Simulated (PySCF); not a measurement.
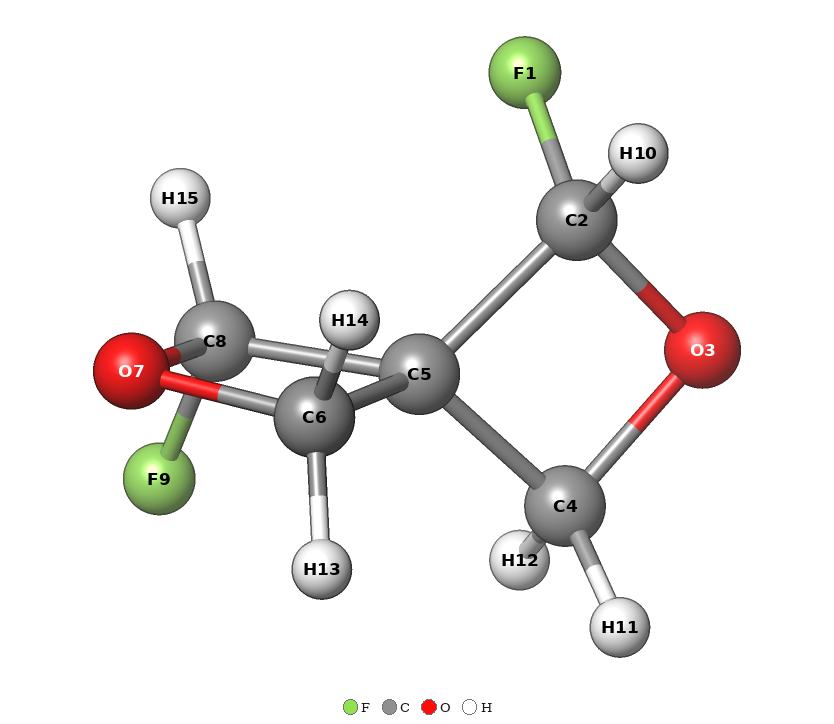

The computed structure is the end point of a PBE0-D3(BJ)/def2-SVP optimisation. No frequency run is at hand to confirm it as a minimum. Method: TDDFT CAM-B3LYP/def2-SVPD, vertical, gas phase, core orbitals frozen in the response (PySCF 2.14.0), and the same with a continuum solvent (IEF-PCM, Bondi radii x 1.2, gas-phase geometry).

How do dipole (D), HOMO–LUMO gap (eV), lowest singlet (eV) change in chloroform (ε = 4.7), dimethylsulfoxide (ε = 46.8)?

```tsv
medium	dipole (D)	HOMO–LUMO gap (eV)	lowest singlet (eV)
gas phase	2.64	11.20	7.92
chloroform	3.21	11.33	7.95
dimethylsulfoxide	3.47	11.33	7.94
```

Timing: 3 timed runs behind this (TDDFT CAM-B3LYP/def2-SVPD; inputs of 15 atoms) took 89 s to 2.1 min of wall time each, on one thread of Intel Xeon at 2.7 GHz. The hosts were shared, so the times are rough.
